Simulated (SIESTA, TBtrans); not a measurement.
# Transport through 21 atomic layers of CdS(001), S-terminated, between Ag(100) leads (relaxed at zero bias, lead layers held)

Which level of theory is enough for the transmission of 21 atomic layers of CdS(001), S-terminated, between Ag(100) leads (relaxed at zero bias, lead layers held)? The current runs along the third cell vector; the first and last atoms are layers of the leads.

Main program and level: SIESTA 5.4.2 and TBtrans 5.4.2; PBE, numerical atomic orbitals (DZP), PseudoDojo norm-conserving files converted to PSML; other levels are named step by step, in the first sound run; inputs show where later runs differ.

## (1) The starting structure

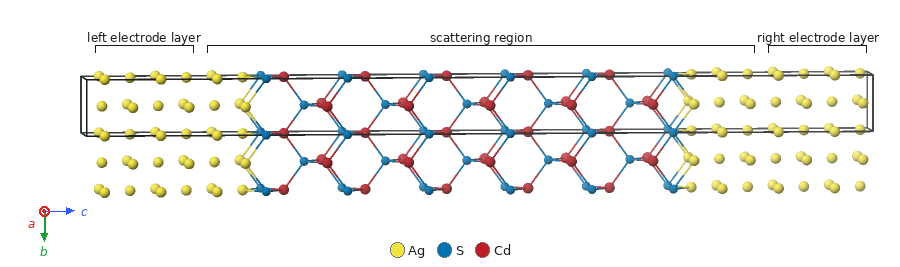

Start, viewed from the side, with the c axis across the page; silver yellow, sulfur blue, cadmium red. 1×2×1 cells are drawn. Some periodic images of atoms are drawn too.

The cell holds 47 atoms: 26 Ag, 11 S and 10 Cd. Its edges and angles: a = 4.150 Å, b = 4.150 Å, c = 57.986 Å, α = 90.0°, β = 90.0°, γ = 90.0°. Regions: left electrode layer, 8 atoms (8 Ag); scattering region, 31 atoms (10 Ag, 11 S and 10 Cd); right electrode layer, 8 atoms (8 Ag). The structure's axis is c.

## (2) Relaxation with the leads held

The cell was put together by a script, and a conductance hangs on how the channel binds, so the channel relaxes first, in a cell of fixed length. The input lists the atoms that are held; the electrode layers are among them, since they must match the electrode run.

File RELAX.fdf:

```
SystemLabel RELAX
NumberOfAtoms 47
NumberOfSpecies 3
%block ChemicalSpeciesLabel
  1 47 Ag
  2 16 S
  3 48 Cd
%endblock ChemicalSpeciesLabel
LatticeConstant 1.0 Ang
%block LatticeVectors
  4.150000 0.000000 0.000000
  0.000000 4.150000 0.000000
  0.000000 0.000000 57.986009
%endblock LatticeVectors
AtomicCoordinatesFormat Ang
%block AtomicCoordinatesAndAtomicSpecies
  0.000000 0.000000 1.037500 1
  2.075000 2.075000 1.037500 1
  2.075000 0.000000 3.112500 1
  0.000000 2.075000 3.112500 1
  0.000000 0.000000 5.187500 1
  2.075000 2.075000 5.187500 1
  2.075000 0.000000 7.262500 1
  0.000000 2.075000 7.262500 1
  0.000000 0.000000 9.337500 1
  2.075000 2.075000 9.337500 1
  2.075000 0.000000 11.412500 1
  0.000000 2.075000 11.412500 1
  0.000000 0.000000 12.945724 2
  2.075000 0.000000 14.446702 3
  2.075000 2.075000 15.947680 2
  0.000000 2.075000 17.448658 3
  0.000000 0.000000 18.949636 2
  2.075000 0.000000 20.450614 3
  2.075000 2.075000 21.951592 2
  0.000000 2.075000 23.452570 3
  0.000000 0.000000 24.953548 2
  2.075000 0.000000 26.454527 3
  2.075000 2.075000 27.955505 2
  0.000000 2.075000 29.456483 3
  0.000000 0.000000 30.957461 2
  2.075000 0.000000 32.458439 3
  2.075000 2.075000 33.959417 2
  0.000000 2.075000 35.460395 3
  0.000000 0.000000 36.961373 2
  2.075000 0.000000 38.462351 3
  2.075000 2.075000 39.963329 2
  0.000000 2.075000 41.464307 3
  0.000000 0.000000 42.965285 2
  2.075000 0.000000 44.498509 1
  0.000000 2.075000 44.498509 1
  0.000000 0.000000 46.573509 1
  2.075000 2.075000 46.573509 1
  2.075000 0.000000 48.648509 1
  0.000000 2.075000 48.648509 1
  0.000000 0.000000 50.723509 1
  2.075000 2.075000 50.723509 1
  2.075000 0.000000 52.798509 1
  0.000000 2.075000 52.798509 1
  0.000000 0.000000 54.873509 1
  2.075000 2.075000 54.873509 1
  2.075000 0.000000 56.948509 1
  0.000000 2.075000 56.948509 1
%endblock AtomicCoordinatesAndAtomicSpecies
XC.Functional GGA
XC.Authors PBE
PAO.BasisSize DZP
PAO.EnergyShift 0.01 Ry
PAO.SplitNorm 0.15
Mesh.Cutoff 200 Ry
ElectronicTemperature 1200 K
Spin non-polarized
MaxSCFIterations 100
SCF.MustConverge false
SCF.DM.Tolerance 0.001
SCF.H.Tolerance 0.01 eV
SCF.Mixer.Method Pulay
SCF.Mixer.Weight 0.1
SCF.Mixer.History 8
WriteMullikenPop 1
%block kgrid.MonkhorstPack
  3 0 0 0.0
  0 3 0 0.0
  0 0 1 0.0
%endblock kgrid.MonkhorstPack
MD.TypeOfRun Broyden
MD.Steps 14
MD.MaxForceTol 0.1 eV/Ang
MD.MaxDispl 0.15 Ang
Geometry.Must.Converge false
WriteForces true
WriteMDXmol true
%block Geometry.Constraints
  atom [1 -- 8]
  atom [40 -- 47]
%endblock Geometry.Constraints
```

Run with:

```sh
$ OMP_NUM_THREADS=1 mpirun -n 4 siesta RELAX.fdf > relax.out
```

What it wrote:

```text
[set-up: chosen lines alone; mixer, timer, moment and ruler lines and repeats of a warning are left out throughout]
                           *  WELCOME TO SIESTA  *
reinit: Reading from file RELAX.fdf
reinit: System Label: RELAX
Semicore shell(s) with  8 electrons included in the valence for Ag
Semicore shell(s) with  8 electrons included in the valence for Cd
%block PAO.Basis                 # Define Basis set
# WARNING: This information might be incomplete!
Ag                    5                    # Species label, number of l-shells
 n=4   0   1                         # n, l, Nzeta
   2.481
   1.000
 n=5   0   2                         # n, l, Nzeta
   6.899      5.057
   1.000      1.000
 n=4   1   1                         # n, l, Nzeta
   2.799
   1.000
 n=5   1   1                         # n, l, Nzeta
   6.899
   1.000
 n=4   2   2                         # n, l, Nzeta
   4.369      2.859
   1.000      1.000
S                     2                    # Species label, number of l-shells
 n=3   0   2                         # n, l, Nzeta
   4.449      3.085
   1.000      1.000
 n=3   1   2 P   1                   # n, l, Nzeta, Polarization, NzetaPol
   5.501      3.851
   1.000      1.000
Cd                    5                    # Species label, number of l-shells
 n=4   0   1                         # n, l, Nzeta
   2.393
   1.000
 n=5   0   2                         # n, l, Nzeta
   6.588      4.810
   1.000      1.000
 n=4   1   1                         # n, l, Nzeta
   2.689
   1.000
 n=5   1   1                         # n, l, Nzeta
   6.588
   1.000
 n=4   2   2                         # n, l, Nzeta
   3.960      2.575
   1.000      1.000
%endblock PAO.Basis
siesta: System type = bulk
initatomlists: Number of atoms, orbitals, and projectors:     47   827   846
redata: Spin configuration                          = none
redata: Mesh Cutoff                                 =   200.0000 Ry
redata: Max. number of SCF Iter                     =      100
Total number of electrons:   760.000000
siesta: k-grid: Number of k-points = 5
  [ 1 -- 8 ]
  [ 40 -- 47 ]
                        Begin Broyden opt. move =      0
Attempting to read DM from file... Failed...
InitMesh: MESH = 36 x 36 x 500 = 648000
InitMesh: Mesh cutoff (required, used) =   200.000   205.492 Ry
[...]
iscf     Eharris(eV)        E_KS(eV)     FreeEng(eV)     dDmax    Ef(eV) dHmax(eV)
   scf:    1  -157938.280403  -159755.296662  -159755.781396  1.563388 -0.596109226.750730
   scf:    2  1720397.451952   453437.049814   453436.513206 47.296459  1.158390**********
   scf:    3  -147995.354033  -160392.995429  -160393.708440 47.644476 -1.356136110.617601
   scf:    4  -160398.002724  -160501.804516  -160502.227010  0.904303 -1.372763 94.014210
   scf:    5  -160568.155107  -160586.470444  -160586.964893  0.177883 -1.406527 32.846746
   scf:    6  -160590.176482  -160608.326731  -160608.794129  0.327285 -1.754071 50.044051
   scf:    7  -160613.900705  -160625.352610  -160625.823605  0.046185 -1.785136 35.261984
   scf:    8  -160649.005904  -160640.454412  -160640.946178  0.212186 -2.027063 25.195850
   scf:    9  -160649.346392  -160645.849530  -160646.329512  0.071401 -2.175101 17.477214
   scf:   10  -160647.750956  -160646.871858  -160647.350448  0.013543 -2.227057 15.378174
   scf:   11  -160650.716797  -160649.269736  -160649.739544  0.034573 -2.435708  8.382427
   scf:   12  -160650.377477  -160650.207331  -160650.677632  0.040916 -2.628247  1.746276
[... 99 or more further cycles, with the geometry moves between them ...]
   scf:    7  -160650.382769  -160650.343436  -160650.797884  0.001628 -2.838794  4.954855
   scf:    8  -160650.466841  -160650.408315  -160650.863995  0.001241 -2.829449  4.409304
   scf:    9  -160650.469738  -160650.439655  -160650.895525  0.001707 -2.814910  4.184360
   scf:   10  -160650.503390  -160650.472151  -160650.928398  0.000897 -2.803570  3.869400
   scf:   11  -160650.597212  -160650.661699  -160651.125005  0.012169 -2.652254  0.602704
   scf:   12  -160650.665434  -160650.668101  -160651.130388  0.002270 -2.677442  0.246995
   scf:   13  -160650.668159  -160650.668577  -160651.131394  0.000863 -2.668904  0.041429
   scf:   14  -160650.668781  -160650.668714  -160651.131560  0.000461 -2.668759  0.043416
   scf:   15  -160650.668667  -160650.668699  -160651.131594  0.000188 -2.668533  0.046762
   scf:   16  -160650.668749  -160650.668734  -160651.131635  0.000146 -2.668495  0.016990
   scf:   17  -160650.668749  -160650.668746  -160651.131662  0.000156 -2.668554  0.010465
   scf:   18  -160650.668780  -160650.668765  -160651.131668  0.000053 -2.668878  0.008998
SCF Convergence by DM+H criterion
max |DM_out - DM_in|         :     0.0000527652
max |H_out - H_in|      (eV) :     0.0089979821
SCF cycle converged after 18 iterations
[...]
siesta: E_KS(eV) =          -160650.6688
[...]
Max    0.079837    constrained
[...]
outcoor: Relaxed atomic coordinates (Ang):
[...]
siesta: Final energy (eV):
siesta:  Band Struct. =  -23843.262333
siesta:       Kinetic =   55438.113288
siesta:       Hartree =  537020.208427
siesta:         Edftu =       0.000000
siesta:       Eso     =       0.000000
siesta:    Ext. field =       0.000000
siesta:         Exch. =  -22596.583174
siesta:         Corr. =   -1335.229810
siesta:     Bulk bias =       0.000000
siesta:   Exch.-corr. =  -23931.812984
siesta:  Ion-electron =-1132952.704482
siesta:       Ion-ion =  403775.526987
siesta:       Ekinion =       0.000000
siesta: D3 dispersion =       0.000000
siesta:         Total = -160650.668765
siesta:         Fermi =      -2.668878
[...]
WARNING: BASIS_ENTHALPY and BASIS_HARRIS_ENTHALPY files are deprecated. They will be removed in future releases.
[...]
Job completed
Job completed
```

Run time: 9.6 min. Hardware: 4 MPI ranks of Arm Neoverse V1, shared host; peak memory 1.1 GiB.

The steps of the relaxation:

| step | energy less that of the first step (eV) |
| --- | --- |
| 1 | 0.0000 |
| 2 | -0.0661 |
| 3 | -0.2291 |
| 4 | -0.2478 |
| 5 | -0.2883 |
| 6 | -0.2936 |

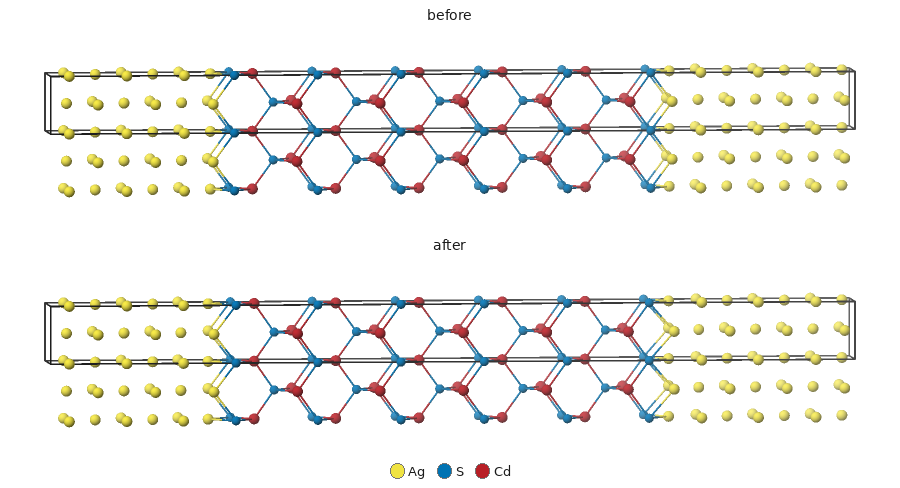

The structure before and after the relaxation, drawn at the same scale.

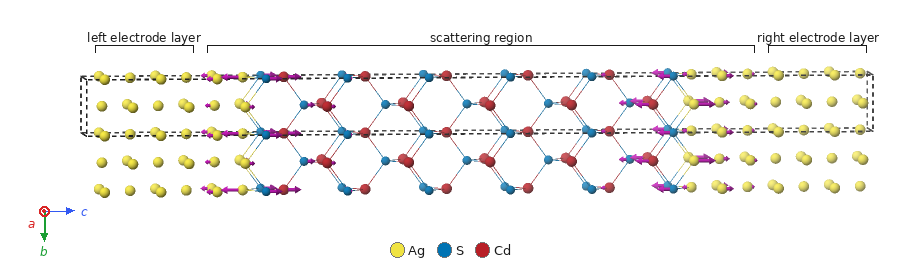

Displacements in the relaxation, exaggerated; the longest in the cell stands for 0.16 Å. 1×2×1 cells are drawn. Some periodic images of atoms are drawn too.

The atoms that moved most (Å):

| atom | dx | dy | dz | length |
| --- | --- | --- | --- | --- |
| Ag11 | 0.000 | 0.000 | -0.158 | 0.158 |
| Ag35 | 0.000 | 0.000 | 0.158 | 0.158 |
| Cd14 | 0.000 | 0.000 | 0.121 | 0.121 |
| Cd32 | 0.000 | 0.000 | -0.121 | 0.121 |
| S33 | 0.000 | 0.000 | -0.116 | 0.116 |
| S13 | 0.000 | 0.000 | 0.116 | 0.116 |
| S15 | 0.000 | 0.000 | 0.070 | 0.070 |
| S31 | 0.000 | 0.000 | -0.069 | 0.069 |

Numbers from this step:

| Item | Value |
| --- | --- |
| free energy | -160651.1317 eV |
| Fermi energy | -2.669 eV |
| orbitals | 827 |
| largest force component on a free atom | 0.07984 eV/Å |
| geometry steps | 7 |

The path lists 6 of the run's 7 geometries; the energy of the last one is missing from the table. From the first geometry to the last the energy changes by -0.309 eV.

## (3) The electrode

This step: PBE, numerical atomic orbitals (DZP), PseudoDojo norm-conserving files converted to PSML; periodic bulk run (SIESTA 5.4.2).

System of this step: principal layer of the lead. The cell holds 8 atoms: 8 Ag. Cell: a = 4.150 Å, b = 4.150 Å, c = 8.300 Å, α = 90.0°, β = 90.0°, γ = 90.0°. The structure's axis is c.

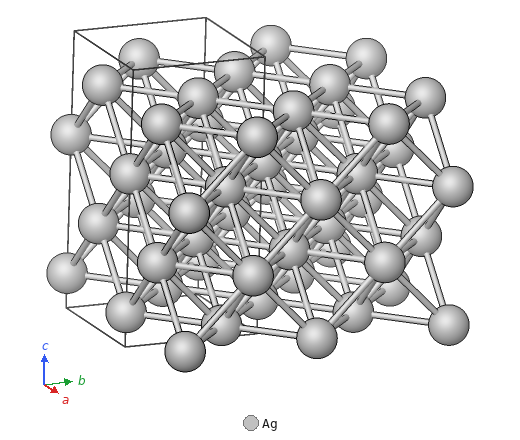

The cell of this step (silver light grey). 2×2×1 cells are drawn. Some periodic images of atoms are drawn too.

The half-infinite leads enter through self-energies, which come from the Hamiltonian of one bulk principal layer. This run also gives the lead's Fermi level, to which the junction is matched.

File ELEC.fdf:

```
SystemLabel ELEC
NumberOfAtoms 8
NumberOfSpecies 3
%block ChemicalSpeciesLabel
  1 47 Ag
  2 16 S
  3 48 Cd
%endblock ChemicalSpeciesLabel
LatticeConstant 1.0 Ang
%block LatticeVectors
  4.150000 0.000000 0.000000
  0.000000 4.150000 0.000000
  0.000000 0.000000 8.300000
%endblock LatticeVectors
AtomicCoordinatesFormat Ang
%block AtomicCoordinatesAndAtomicSpecies
  0.000000 0.000000 1.037500 1
  2.075000 2.075000 1.037500 1
  2.075000 0.000000 3.112500 1
  0.000000 2.075000 3.112500 1
  0.000000 0.000000 5.187500 1
  2.075000 2.075000 5.187500 1
  2.075000 0.000000 7.262500 1
  0.000000 2.075000 7.262500 1
%endblock AtomicCoordinatesAndAtomicSpecies
XC.Functional GGA
XC.Authors PBE
PAO.BasisSize DZP
PAO.EnergyShift 0.01 Ry
PAO.SplitNorm 0.15
Mesh.Cutoff 300 Ry
ElectronicTemperature 300 K
Spin non-polarized
MaxSCFIterations 200
SCF.MustConverge true
SCF.DM.Tolerance 0.0001
SCF.H.Tolerance 0.001 eV
SCF.Mixer.Method Pulay
SCF.Mixer.Weight 0.05
SCF.Mixer.History 10
WriteMullikenPop 1
%block kgrid.MonkhorstPack
  6 0 0 0.0
  0 6 0 0.0
  0 0 12 0.0
%endblock kgrid.MonkhorstPack
Diag.ParallelOverK true
TS.HS.Save true
TS.DE.Save true
```

Run with:

```sh
$ OMP_NUM_THREADS=1 mpirun -n 4 siesta ELEC.fdf > periodic.lead.out
```

What it wrote:

```text
[set-up: chosen lines alone; mixer, timer, moment and ruler lines and repeats of a warning are left out throughout]
                           *  WELCOME TO SIESTA  *
reinit: Reading from file ELEC.fdf
reinit: System Label: ELEC
Semicore shell(s) with  8 electrons included in the valence for Ag
Semicore shell(s) with  8 electrons included in the valence for Cd
%block PAO.Basis                 # Define Basis set
# WARNING: This information might be incomplete!
Ag                    5                    # Species label, number of l-shells
 n=4   0   1                         # n, l, Nzeta
   2.481
   1.000
 n=5   0   2                         # n, l, Nzeta
   6.899      5.057
   1.000      1.000
 n=4   1   1                         # n, l, Nzeta
   2.799
   1.000
 n=5   1   1                         # n, l, Nzeta
   6.899
   1.000
 n=4   2   2                         # n, l, Nzeta
   4.369      2.859
   1.000      1.000
S                     2                    # Species label, number of l-shells
 n=3   0   2                         # n, l, Nzeta
   4.449      3.085
   1.000      1.000
 n=3   1   2 P   1                   # n, l, Nzeta, Polarization, NzetaPol
   5.501      3.851
   1.000      1.000
Cd                    5                    # Species label, number of l-shells
 n=4   0   1                         # n, l, Nzeta
   2.393
   1.000
 n=5   0   2                         # n, l, Nzeta
   6.588      4.810
   1.000      1.000
 n=4   1   1                         # n, l, Nzeta
   2.689
   1.000
 n=5   1   1                         # n, l, Nzeta
   6.588
   1.000
 n=4   2   2                         # n, l, Nzeta
   3.960      2.575
   1.000      1.000
%endblock PAO.Basis
siesta: System type = bulk
initatomlists: Number of atoms, orbitals, and projectors:      8   152   144
redata: Spin configuration                          = none
redata: Mesh Cutoff                                 =   300.0000 Ry
redata: Max. number of SCF Iter                     =      200
Total number of electrons:   152.000000
siesta: k-grid: Number of k-points = 240
Attempting to read DM from file... Failed...
InitMesh: MESH = 48 x 48 x 90 = 207360
InitMesh: Mesh cutoff (required, used) =   300.000   324.961 Ry
[...]
iscf     Eharris(eV)        E_KS(eV)     FreeEng(eV)     dDmax    Ef(eV) dHmax(eV)
   scf:    1   -33626.765966   -33702.367965   -33702.377704  1.337438 -0.231572 13.179161
   scf:    2   -33720.193649   -33711.501987   -33711.512047  0.179377 -0.526206 11.363731
   scf:    3   -33748.043763   -33737.054961   -33737.061455  0.850529 -1.933627  0.555335
   scf:    4   -33736.408120   -33736.864621   -33736.870431  0.087527 -2.103785  1.002022
   scf:    5   -33737.217442   -33737.090571   -33737.097038  0.108393 -2.141066  0.178286
   scf:    6   -33737.091818   -33737.094392   -33737.100808  0.011917 -2.100508  0.074583
   scf:    7   -33737.095800   -33737.095522   -33737.101974  0.007305 -2.106330  0.007786
mix: Pulay -- inversion failed, > SVD [rank/size] 3 / 6
   scf:    8   -33737.095524   -33737.095523   -33737.101975  0.000057 -2.106058  0.007202
   scf:    9   -33737.095532   -33737.095528   -33737.101979  0.000145 -2.106015  0.005878
   scf:   10   -33737.095534   -33737.095531   -33737.101982  0.000119 -2.105980  0.004802
   scf:   11   -33737.095535   -33737.095533   -33737.101983  0.000097 -2.105953  0.003923
   scf:   12   -33737.095536   -33737.095535   -33737.101985  0.000100 -2.105977  0.003268
   scf:   13   -33737.095541   -33737.095539   -33737.101987  0.000335 -2.105829  0.000022
   scf:   14   -33737.095539   -33737.095539   -33737.101987  0.000000 -2.105829  0.000021
SCF Convergence by DM+H criterion
max |DM_out - DM_in|         :     0.0000002941
max |H_out - H_in|      (eV) :     0.0000211428
SCF cycle converged after 14 iterations
[...]
siesta: E_KS(eV) =           -33737.0955
[...]
Max    0.000479    constrained
[...]
siesta: Final energy (eV):
siesta:  Band Struct. =   -4818.943454
siesta:       Kinetic =   11528.622797
siesta:       Hartree =    7948.866836
siesta:         Edftu =       0.000000
siesta:       Eso     =       0.000000
siesta:    Ext. field =       0.000000
siesta:         Exch. =   -4763.548441
siesta:         Corr. =    -275.729129
siesta:     Bulk bias =       0.000000
siesta:   Exch.-corr. =   -5039.277570
siesta:  Ion-electron =  -28027.602796
siesta:       Ion-ion =  -20147.704805
siesta:       Ekinion =       0.000000
siesta: D3 dispersion =       0.000000
siesta:         Total =  -33737.095539
siesta:         Fermi =      -2.105829
[...]
WARNING: BASIS_ENTHALPY and BASIS_HARRIS_ENTHALPY files are deprecated. They will be removed in future releases.
[...]
Mulliken Atomic Populations:
Atom #   charge [q] valence [e]  Species
     1    -0.000000   19.000000  Ag
     2     0.000000   19.000000  Ag
     3    -0.000000   19.000000  Ag
     4     0.000000   19.000000  Ag
     5    -0.000000   19.000000  Ag
     6     0.000000   19.000000  Ag
     7    -0.000000   19.000000  Ag
     8     0.000000   19.000000  Ag
--------------------
 Total     0.000000
[...]
Job completed
Job completed
```

Wall time 26 s (4 MPI ranks); peak memory 0.82 GiB.

This step gave:

| Quantity | Value |
| --- | --- |
| free energy | -33737.1020 eV |
| Fermi energy | -2.106 eV |
| orbitals | 152 |
| largest coupling past the next principal layer | 0 eV |

SIESTA lists orbital radii in bohr. The longest on the lead's atoms, 6.90 bohr, is 3.65 Å, so two such orbitals overlap up to 7.30 Å; the nearest atoms of layers two apart are 10.58 Å apart. The projectors of the pseudopotentials let the Hamiltonian reach a little farther than the overlap.

The open system couples each principal layer to its neighbours alone. The stored Hamiltonian has no element past the next layer.

[end of part 1 of 3]

[Logs are printed without paths, hosts, clocks, repeated set-up lines and the standing remarks that a program may print on its own settings, such as how far it seeks lower states.]

[Hosts, paths, dates, database ids (printed as entryN), source tags and the programs' standing remarks are cut or masked in the printed files.]

[The hand estimate by Mott's formula is printed only where it lies within 25 % of the full integral.]
